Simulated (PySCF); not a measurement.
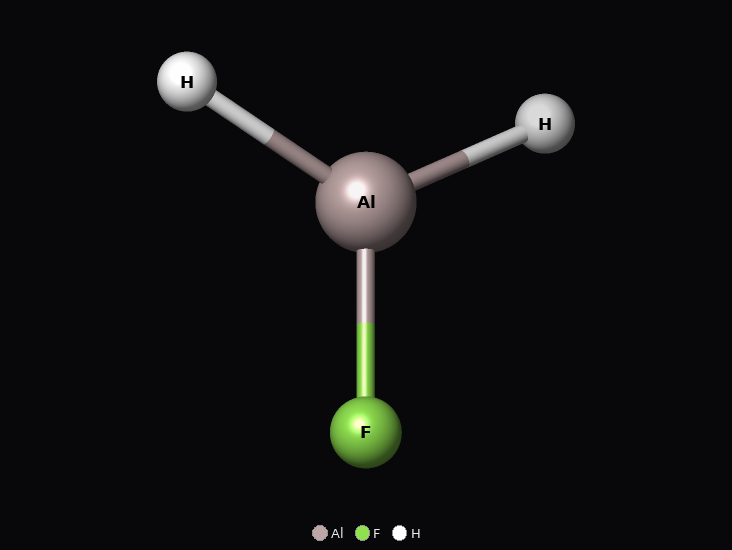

The geometry was computed by an optimisation with PBE0-D4/def2-TZVP. No frequency run is at hand to confirm it as a minimum. Properties computed with RHF-CCSD(T), frozen core/def2-TZVPP, density fitting (PySCF 2.14.0).

Computed properties:

The species is AlFH2.
- T1 diagnostic: 0.012

Run time: the CCSD(T)/def2-TZVPP run behind this (4 atoms in its input) took 29 s on 4 threads of Arm Neoverse V1. The host was shared, so the time is rough.
